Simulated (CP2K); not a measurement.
# NEXAFS of chlorobenzene from linear-response TDDFT, part 2 of 2

Wanted: line positions and strengths at the Cl L₂,₃ edge of chlorobenzene.

CP2K 2026.2; core excitations of chlorobenzene by linear-response TDDFT with core-valence separation.

So far. Step 2 (Relaxing the start structure): The optimisation converged. Bond lengths (Å): Cl1–C2 1.747, C2–C3 1.398, C2–C7 1.397, C3–C4 1.397, C4–C5 1.398, C5–C6 1.399, C6–C7 1.397, C–H 1.089 to 1.090. Step 4 (GW2X correction, Cl L₂,₃ edge): The lowest line over the strength cut lies at 202.96 eV, against 199.37 eV (PBEh(45%), aug-pc-1).

## 5. Another functional, Cl L₂,₃ edge

Level of this step: core excitations by linear-response TDDFT with core-valence separation, all-electron GAPW, PBE, spin-orbit coupling (CP2K).

Changed: functional from PBEh(45%) to PBE.

File run.inp:

```
&GLOBAL
  PROJECT mol
  RUN_TYPE ENERGY
  PRINT_LEVEL LOW
  PREFERRED_DIAG_LIBRARY SCALAPACK
&END GLOBAL
&FORCE_EVAL
  &DFT
    BASIS_SET_FILE_NAME EMSL_BASIS_SETS
    POTENTIAL_FILE_NAME POTENTIAL
    AUTO_BASIS RI_XAS MEDIUM
    CHARGE 0
    &MGRID
      CUTOFF 300
      REL_CUTOFF 50
      NGRIDS 5
    &END MGRID
    &QS
      METHOD GAPW
    &END QS
    &POISSON
      PERIODIC NONE
      PSOLVER WAVELET
    &END POISSON
    &SCF
      SCF_GUESS ATOMIC
      EPS_SCF 1.0E-07
      MAX_SCF 60
    &END SCF
    &RELATIVISTIC
      METHOD ZORA
      ZORA_TYPE MP
      TRANSFORMATION ATOM
    &END RELATIVISTIC
    &XC
      &XC_FUNCTIONAL
        &PBE
        &END PBE
      &END XC_FUNCTIONAL
    &END XC
    &XAS_TDP
      &DONOR_STATES
        DEFINE_EXCITED BY_INDEX
        ATOM_LIST 1
        STATE_TYPES 2p
        N_SEARCH 11
        LOCALIZE
      &END DONOR_STATES
      TAMM_DANCOFF T
      N_EXCITED 16
      EXCITATIONS RCS_SINGLET
      EXCITATIONS RCS_TRIPLET
      SOC
      GRID Cl 150 200
      &KERNEL
        RI_REGION 3
        &XC_FUNCTIONAL
          &PBE
          &END PBE
        &END XC_FUNCTIONAL
      &END KERNEL
    &END XAS_TDP
    &LOCALIZE
    &END LOCALIZE
  &END DFT
  &SUBSYS
    &CELL
      ABC 14 14 14
      PERIODIC NONE
    &END CELL
    &TOPOLOGY
      &CENTER_COORDINATES
      &END CENTER_COORDINATES
    &END TOPOLOGY
    &COORD
      Cl    3.068373    0.222845   -0.001579
      C     1.325907    0.095584   -0.000651
      C     0.554478    1.260918    0.011775
      C    -0.838628    1.152110    0.012306
      C    -1.451445   -0.104684    0.000722
      C    -0.663834   -1.260335   -0.011669
      C     0.730553   -1.168508   -0.012189
      H     1.040531    2.234863    0.021679
      H    -1.446066    2.057153    0.023015
      H    -2.538059   -0.184155    0.001212
      H    -1.134016   -2.243750   -0.021748
      H     1.352205   -2.062041   -0.022872
    &END COORD
    &KIND Cl
      BASIS_SET aug-pc-1
      POTENTIAL ALL
    &END KIND
    &KIND C
      BASIS_SET aug-pc-1
      POTENTIAL ALL
    &END KIND
    &KIND H
      BASIS_SET aug-pc-1
      POTENTIAL ALL
    &END KIND
  &END SUBSYS
&END FORCE_EVAL
```

Launch:

```
> OMP_NUM_THREADS=4 cp2k.psmp -i run.inp -o run.out
```

Numbers of over 12 decimals in the logs are rounded to 6 here.

The log of the run:

```text
 [... SCF ...]
 Total energy:                                              -693.483394
 [...]
  # Start of calculations for donor state of type 2p for atom   1 of kind Cl
    The following localized MO(s) have been associated with the donor state(s)
    based on the overlap with the components of a minimal STO basis:
                                             Spin   MO index     overlap(sum)
                                                1          9          1.07621
[...]
1        11      1.001
    Calculations done:
    First singlet XAS excitation energy (eV):                189.111830
    First triplet XAS excitation energy (eV):                189.111597
    First SOC XAS excitation energy (eV):                    188.594365
  !===========================================================================!
  !     End of TDDFPT driven X-rays absorption spectroscopy calculations      !
  !===========================================================================!
 ENERGY| Total FORCE_EVAL ( QS ) energy [hartree]           -693.483394
```

Elapsed: 66 s, on 4 threads of Arm Neoverse N1, shared host; peak memory 1.6 GiB; 2.3 min of CPU time.

The lowest line over the strength cut lies at 189.46 eV, against 199.37 eV (PBEh(45%), aug-pc-1).

## 6. Another basis, Cl L₂,₃ edge

Changed: basis from aug-pc-1 to pc-1.

File run.inp:

```
&GLOBAL
  PROJECT mol
  RUN_TYPE ENERGY
  PRINT_LEVEL LOW
  PREFERRED_DIAG_LIBRARY SCALAPACK
&END GLOBAL
&FORCE_EVAL
  &DFT
    BASIS_SET_FILE_NAME EMSL_BASIS_SETS
    POTENTIAL_FILE_NAME POTENTIAL
    AUTO_BASIS RI_XAS MEDIUM
    CHARGE 0
    &MGRID
      CUTOFF 300
      REL_CUTOFF 50
      NGRIDS 5
    &END MGRID
    &QS
      METHOD GAPW
    &END QS
    &POISSON
      PERIODIC NONE
      PSOLVER WAVELET
    &END POISSON
    &SCF
      SCF_GUESS ATOMIC
      EPS_SCF 1.0E-07
      MAX_SCF 60
    &END SCF
    &RELATIVISTIC
      METHOD ZORA
      ZORA_TYPE MP
      TRANSFORMATION ATOM
    &END RELATIVISTIC
    &XC
      &XC_FUNCTIONAL
        &HYB_GGA_XC_PBEH
          _BETA 0.45
        &END HYB_GGA_XC_PBEH
      &END XC_FUNCTIONAL
      &HF
        FRACTION 0.45
        &MEMORY
          MAX_MEMORY 6000
        &END MEMORY
      &END HF
    &END XC
    &XAS_TDP
      &DONOR_STATES
        DEFINE_EXCITED BY_INDEX
        ATOM_LIST 1
        STATE_TYPES 2p
        N_SEARCH 11
        LOCALIZE
      &END DONOR_STATES
      TAMM_DANCOFF T
      N_EXCITED 16
      EXCITATIONS RCS_SINGLET
      EXCITATIONS RCS_TRIPLET
      SOC
      GRID Cl 150 200
      &KERNEL
        RI_REGION 3
        &XC_FUNCTIONAL
          &HYB_GGA_XC_PBEH
            _BETA 0.45
          &END HYB_GGA_XC_PBEH
        &END XC_FUNCTIONAL
        &EXACT_EXCHANGE
          FRACTION 0.45
        &END EXACT_EXCHANGE
      &END KERNEL
    &END XAS_TDP
    &LOCALIZE
    &END LOCALIZE
  &END DFT
  &SUBSYS
    &CELL
      ABC 14 14 14
      PERIODIC NONE
    &END CELL
    &TOPOLOGY
      &CENTER_COORDINATES
      &END CENTER_COORDINATES
    &END TOPOLOGY
    &COORD
      Cl    3.068373    0.222845   -0.001579
      C     1.325907    0.095584   -0.000651
      C     0.554478    1.260918    0.011775
      C    -0.838628    1.152110    0.012306
      C    -1.451445   -0.104684    0.000722
      C    -0.663834   -1.260335   -0.011669
      C     0.730553   -1.168508   -0.012189
      H     1.040531    2.234863    0.021679
      H    -1.446066    2.057153    0.023015
      H    -2.538059   -0.184155    0.001212
      H    -1.134016   -2.243750   -0.021748
      H     1.352205   -2.062041   -0.022872
    &END COORD
    &KIND Cl
      BASIS_SET pc-1
      POTENTIAL ALL
    &END KIND
    &KIND C
      BASIS_SET pc-1
      POTENTIAL ALL
    &END KIND
    &KIND H
      BASIS_SET pc-1
      POTENTIAL ALL
    &END KIND
  &END SUBSYS
&END FORCE_EVAL
```

The log of the run:

```text
 [... SCF ...]
 Total energy:                                              -693.564874
 [...]
  # Start of calculations for donor state of type 2p for atom   1 of kind Cl
    The following localized MO(s) have been associated with the donor state(s)
    based on the overlap with the components of a minimal STO basis:
                                             Spin   MO index     overlap(sum)
                                                1          9          1.07156
[...]
1        11      1.000
    Calculations done:
    First singlet XAS excitation energy (eV):                200.038733
    First triplet XAS excitation energy (eV):                199.784928
    First SOC XAS excitation energy (eV):                    199.262603
  !===========================================================================!
  !     End of TDDFPT driven X-rays absorption spectroscopy calculations      !
  !===========================================================================!
 ENERGY| Total FORCE_EVAL ( QS ) energy [hartree]           -693.564874
```

Wall time 63 s (4 threads); peak memory 1.8 GiB; 2.3 min of CPU time.

The lowest line over the strength cut lies at 199.43 eV, against 199.37 eV (PBEh(45%), aug-pc-1).

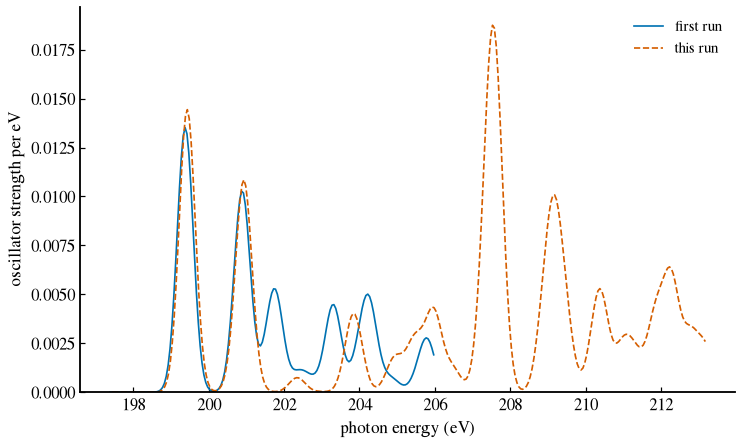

This run beside the first.

## 7. Another input, Cl L₂,₃ edge

In this try the input is made faulty on purpose, to show what that does.

File run.inp:

```
&GLOBAL
  PROJECT mol
  RUN_TYPE ENERGY
  PRINT_LEVEL LOW
  PREFERRED_DIAG_LIBRARY SCALAPACK
&END GLOBAL
&FORCE_EVAL
  &DFT
    BASIS_SET_FILE_NAME EMSL_BASIS_SETS
    POTENTIAL_FILE_NAME POTENTIAL
    AUTO_BASIS RI_XAS MEDIUM
    CHARGE 0
    &MGRID
      CUTOFF 300
      REL_CUTOFF 50
      NGRIDS 5
    &END MGRID
    &QS
      METHOD GAPW
    &END QS
    &POISSON
      PERIODIC NONE
      PSOLVER WAVELET
    &END POISSON
    &SCF
      SCF_GUESS RESTART
      EPS_SCF 1.0E-07
      MAX_SCF 60
    &END SCF
    &RELATIVISTIC
      METHOD ZORA
      ZORA_TYPE MP
      TRANSFORMATION ATOM
    &END RELATIVISTIC
    &XC
      &XC_FUNCTIONAL
        &HYB_GGA_XC_PBEH
          _BETA 0.45
        &END HYB_GGA_XC_PBEH
      &END XC_FUNCTIONAL
      &HF
        FRACTION 0.45
        &MEMORY
          MAX_MEMORY 6000
        &END MEMORY
      &END HF
    &END XC
    &XAS_TDP
      &DONOR_STATES
        DEFINE_EXCITED BY_INDEX
        ATOM_LIST 1
        STATE_TYPES 2p
        N_SEARCH 11
        LOCALIZE
      &END DONOR_STATES
      TAMM_DANCOFF T
      N_EXCITED 2
      EXCITATIONS RCS_SINGLET
      EXCITATIONS RCS_TRIPLET
      SOC
      GRID Cl 150 200
      &KERNEL
        RI_REGION 3
        &XC_FUNCTIONAL
          &HYB_GGA_XC_PBEH
            _BETA 0.45
          &END HYB_GGA_XC_PBEH
        &END XC_FUNCTIONAL
        &EXACT_EXCHANGE
          FRACTION 0.45
        &END EXACT_EXCHANGE
      &END KERNEL
    &END XAS_TDP
    &LOCALIZE
    &END LOCALIZE
  &END DFT
  &SUBSYS
    &CELL
      ABC 14 14 14
      PERIODIC NONE
    &END CELL
    &TOPOLOGY
      &CENTER_COORDINATES
      &END CENTER_COORDINATES
    &END TOPOLOGY
    &COORD
      Cl    3.068373    0.222845   -0.001579
      C     1.325907    0.095584   -0.000651
      C     0.554478    1.260918    0.011775
      C    -0.838628    1.152110    0.012306
      C    -1.451445   -0.104684    0.000722
      C    -0.663834   -1.260335   -0.011669
      C     0.730553   -1.168508   -0.012189
      H     1.040531    2.234863    0.021679
      H    -1.446066    2.057153    0.023015
      H    -2.538059   -0.184155    0.001212
      H    -1.134016   -2.243750   -0.021748
      H     1.352205   -2.062041   -0.022872
    &END COORD
    &KIND Cl
      BASIS_SET aug-pc-1
      POTENTIAL ALL
    &END KIND
    &KIND C
      BASIS_SET aug-pc-1
      POTENTIAL ALL
    &END KIND
    &KIND H
      BASIS_SET aug-pc-1
      POTENTIAL ALL
    &END KIND
  &END SUBSYS
&END FORCE_EVAL
```

The log of the run:

```text
 [... SCF ...]
 Total energy:                                              -693.579657
 [...]
  # Start of calculations for donor state of type 2p for atom   1 of kind Cl
    The following localized MO(s) have been associated with the donor state(s)
    based on the overlap with the components of a minimal STO basis:
                                             Spin   MO index     overlap(sum)
                                                1          9          1.07215
[...]
1        11      1.001
    Calculations done:
    First singlet XAS excitation energy (eV):                199.979779
    First triplet XAS excitation energy (eV):                199.743193
    First SOC XAS excitation energy (eV):                    199.221510
  !===========================================================================!
  !     End of TDDFPT driven X-rays absorption spectroscopy calculations      !
  !===========================================================================!
 ENERGY| Total FORCE_EVAL ( QS ) energy [hartree]           -693.579657
```

The job ended after 28 s (4 threads; peak memory 2.7 GiB; 82 s of CPU time).

The input has a fault: far too few excited states. The lowest line over the strength cut lies at 199.37 eV, against 199.37 eV (PBEh(45%), aug-pc-1).

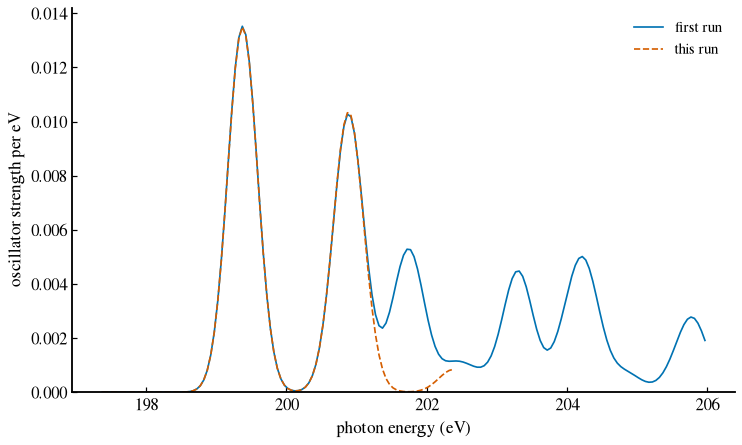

This run beside the first.

## 8. The Cl L₂,₃ edge level by level

```tsv
level	exact exchange (%)	Cl1 (eV)
PBE	0	190.0
PBEh(45%)	45	199.4
PBEh(45%) + GW2X	45	203.0
```

First maxima of the broadened partial spectra.

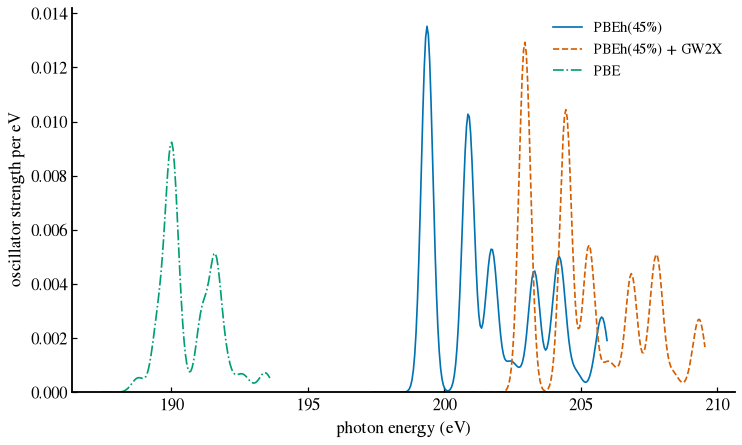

The spectrum at each level.

## 9. Outcome

```json
{"Cl L₂,₃ edge, leading lines, PBEh(45%) + GW2X": "Cl1 202.96 eV"}
```

**Reading.** Lines are vertical, at one geometry, with no vibrational structure. GW2X ionisation energies and lines can be off by 1 to 2 eV either way, and a good line position may hide errors that cancel. Rydberg lines, and the discretised continuum above threshold, depend on the basis and the box.

[Banner, clock and machine lines of the logs are left out without a mark of their own.]

[Logs are printed without paths, hosts, clocks, repeated set-up lines and the standing remarks that a program may print on its own settings, such as how far it seeks lower states.]

[Hosts, paths, dates, database ids (printed as entryN), source tags and the programs' standing remarks are cut or masked in the printed files.]
